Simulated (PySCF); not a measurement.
## NMR shielding calculation of C6H18S3Si3

C6H18S3Si3, SMILES C[Si]1(C)S[Si](C)(C)S[Si](C)(C)S1, computed with GIAO KT3/6-31G* NMR shielding, non-relativistic, gas phase (PySCF 2.14.0).

The geometry comes from this level: GFN2-xTB. Figures and captions count atoms from 1; the log counts them from 0 in places.

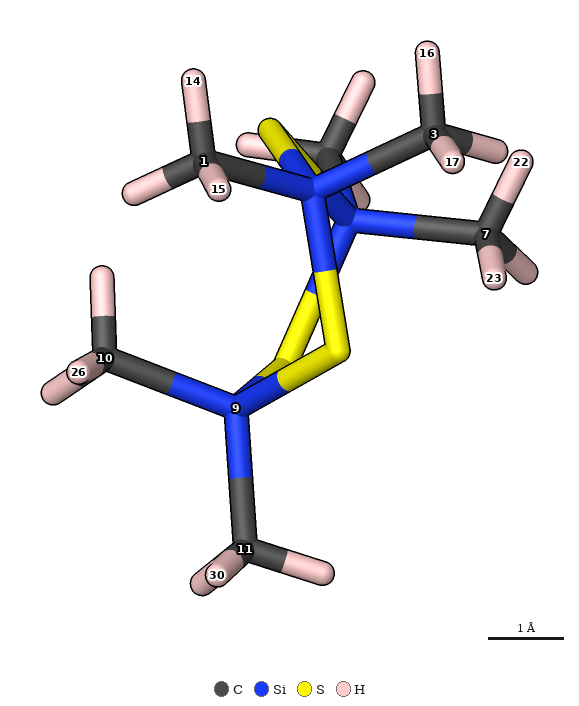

*The structure as given in the input (stick view, seen at a tilt; atoms are numbered from 1 in the order of the input).*

**Summary**

```json
{"quantity": "outcome", "value": "converged"}
{"quantity": "total energy", "value": "−2322.010244 hartree"}
{"quantity": "HOMO", "value": "−5.59 eV"}
{"quantity": "LUMO", "value": "−0.54 eV"}
{"quantity": "dipole moment", "value": "1.05 D"}
{"quantity": "isotropic shielding, C", "value": "183.0 to 186.5 ppm"}
{"quantity": "isotropic shielding, Si", "value": "368.9 to 371.0 ppm"}
{"quantity": "isotropic shielding, S", "value": "686.1 to 694.1 ppm"}
{"quantity": "isotropic shielding, H", "value": "31.1 to 32.3 ppm"}
{"quantity": "hardware", "value": "1 CPU thread, shared host"}
{"quantity": "wall time", "value": "89 s"}
{"quantity": "peak memory", "value": "1.1 GiB"}
```

**The input**
```
{"job": {"xc": "KT3", "basis": "6-31G*", "kind": "nmr", "pop": true}, "charge": 0, "multiplicity": 1}
C     -2.371072     2.074587    -1.003645
Si    -0.797344     1.669462    -0.024167
C     -0.134158     3.171764     0.926359
S      0.651282     0.998393    -1.496604
Si     2.009558    -0.322430    -0.430517
C      3.405113    -0.699863    -1.647064
C      2.591786     0.469049     1.195293
S      1.059070    -2.219144     0.033528
Si    -1.018597    -1.754947     0.462598
C     -1.981126    -1.749484    -1.175218
C     -1.616249    -3.047386     1.704538
S     -1.203078     0.157128     1.480708
H     -2.746774     1.215552    -1.550821
H     -2.172079     2.862140    -1.723216
H     -3.155450     2.416529    -0.335717
H      0.104002     3.978788     0.240587
H     -0.880749     3.531954     1.626710
H      0.762020     2.937031     1.492242
H      3.974706     0.196072    -1.868183
H      4.077678    -1.440969    -1.229708
H      3.016095    -1.088392    -2.582401
H      3.023794     1.450907     1.026144
H      1.768242     0.573901     1.897302
H      3.346540    -0.154177     1.665196
H     -1.536790    -1.059856    -1.888676
H     -3.018297    -1.464603    -1.025325
H     -1.964803    -2.739132    -1.621603
H     -1.459104    -4.046135     1.312675
H     -1.079002    -2.966744     2.643699
H     -2.673232    -2.921433     1.911792
```

The first line tells a small driver script what to run in PySCF; the rest is the geometry in Å.

Launch command:
```bash
OMP_NUM_THREADS=1 python <driver script> task.json out
```

**Output**
```
coarse grid: 27424 points
cycle   1  E = -2322.0101985475  dE =  7.317e-01  |g| = 9.666e-01  |ddm| = 5.086e+00
cycle   2  E = -2321.8060729339  dE =  2.041e-01  |g| = 1.271e+00  |ddm| = 2.525e+00
cycle   3  E = -2322.2733846721  dE = -4.673e-01  |g| = 1.151e-01  |ddm| = 1.491e+00
cycle   4  E = -2322.2778002436  dE = -4.416e-03  |g| = 2.168e-02  |ddm| = 2.405e-01
cycle   5  E = -2322.2779312278  dE = -1.310e-04  |g| = 8.502e-03  |ddm| = 4.536e-02
cycle   6  E = -2322.2779551918  dE = -2.396e-05  |g| = 1.512e-03  |ddm| = 1.726e-02
cycle   7  E = -2322.2779559836  dE = -7.918e-07  |g| = 4.051e-04  |ddm| = 3.510e-03
final grid: 234960 points
cycle   8  E = -2322.0102261022  dE = -1.179e-04  |g| = 7.316e-03  |ddm| = 5.888e-02
cycle   9  E = -2322.0102044583  dE =  2.164e-05  |g| = 1.067e-02  |ddm| = 2.964e-02
cycle  10  E = -2322.0102436847  dE = -3.923e-05  |g| = 1.062e-03  |ddm| = 1.899e-02
cycle  11  E = -2322.0102440080  dE = -3.233e-07  |g| = 2.453e-04  |ddm| = 2.038e-03
cycle  12  E = -2322.0102440251  dE = -1.710e-08  |g| = 7.910e-05  |ddm| = 4.611e-04
cycle  13  E = -2322.0102440270  dE = -1.914e-09  |g| = 2.063e-05  |ddm| = 1.545e-04
cycle  14  E = -2322.0102440272  dE = -1.446e-10  |g| = 5.344e-06  |ddm| = 4.638e-05
```

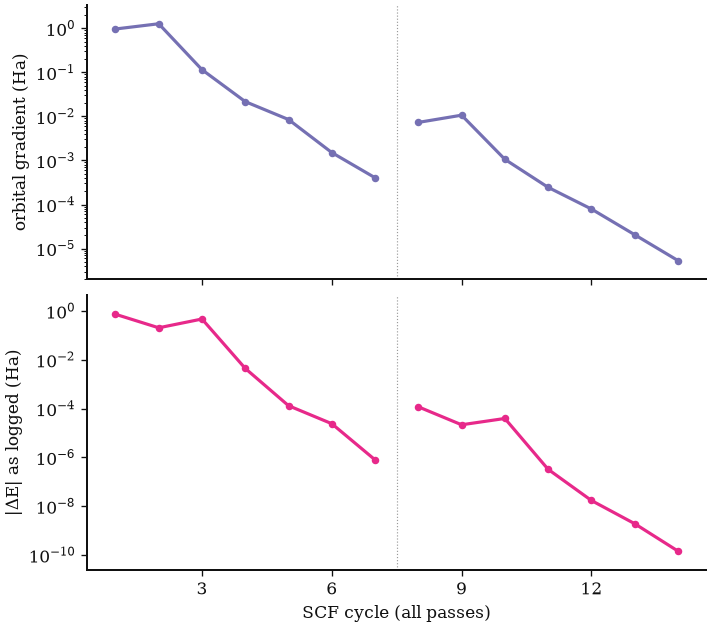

*Convergence of the self-consistent field: orbital gradient and size of the energy change against the SCF cycle. The dotted line marks the change from a coarse to the final integration grid.*

The first 7 cycles use a coarse grid, the final grid takes over at cycle 8, and the field converges after 14 cycles in all.

```
converged SCF energy = -2322.0102440272

GIAO shielding tensors (ppm)
atom      isotropic    diamagn.    paramagn.     s11        s22        s33       span
  0 C      183.727     254.166     -70.439    175.752    177.852    197.575     21.823
  1 Si     371.031     884.363    -513.332    356.741    364.905    391.446     34.706
  2 C      183.737     254.153     -70.416    175.739    177.873    197.600     21.861
  3 S      694.130    1066.025    -371.895    672.283    675.892    734.215     61.933
  4 Si     368.896     884.273    -515.377    356.087    367.226    383.374     27.286
  5 C      186.496     253.025     -66.529    178.617    181.267    199.605     20.988
  6 C      182.987     255.997     -73.010    171.241    181.656    196.064     24.823
  7 S      686.105    1064.648    -378.544    649.836    679.172    729.307     79.471
  8 Si     368.878     884.275    -515.397    356.085    367.208    383.341     27.255
  9 C      182.990     256.005     -73.015    171.246    181.655    196.068     24.822
 10 C      186.500     253.031     -66.532    178.616    181.273    199.610     20.994
 11 S      694.134    1066.022    -371.887    672.312    675.786    734.304     61.992
 12 H       31.946      33.474      -1.528     26.731     32.640     36.467      9.736
 13 H       32.165      31.141       1.024     27.716     29.672     39.107     11.390
 14 H       32.235      31.236       0.999     28.436     29.316     38.951     10.515
 15 H       32.235      31.239       0.996     28.437     29.321     38.946     10.509
 16 H       32.165      31.133       1.032     27.715     29.666     39.114     11.400
 17 H       31.947      33.472      -1.525     26.736     32.638     36.466      9.730
 18 H       32.202      30.400       1.802     27.503     29.979     39.123     11.620
 19 H       32.191      30.081       2.110     27.517     29.906     39.151     11.634
 20 H       31.892      31.536       0.356     27.255     30.792     37.629     10.374
 21 H       32.343      32.818      -0.476     28.279     30.275     38.474     10.195
 22 H       31.147      35.119      -3.971     26.480     31.920     35.042      8.563
 23 H       32.204      31.786       0.418     28.143     29.193     39.277     11.135
 24 H       31.148      35.121      -3.974     26.480     31.918     35.045      8.565
 25 H       32.342      32.813      -0.471     28.278     30.270     38.477     10.200
 26 H       32.203      31.786       0.417     28.141     29.193     39.275     11.134
 27 H       32.191      30.079       2.112     27.517     29.906     39.151     11.634
 28 H       31.891      31.536       0.355     27.255     30.793     37.626     10.371
 29 H       32.200      30.398       1.802     27.501     29.977     39.123     11.622
```

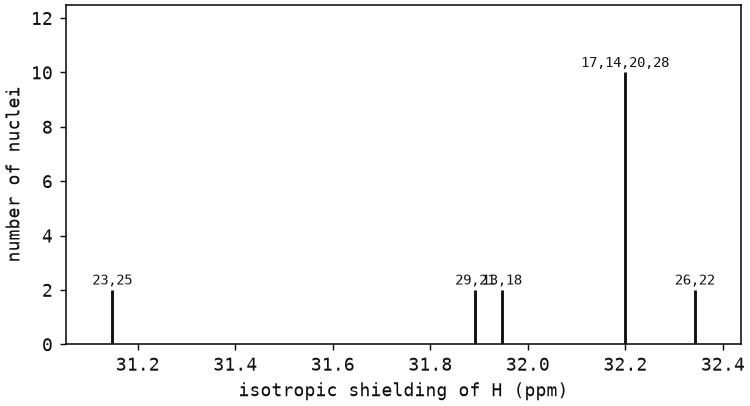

*Isotropic shieldings of the hydrogen nuclei in this fixed geometry, labelled by atom number; shielding grows to the right, so chemical shift grows to the left.*

The least shielded is H23 (31.1 ppm), the most shielded H22 (32.3 ppm).

Hardware used: one thread of Intel Xeon 6975P-C. The machine was shared with other jobs.
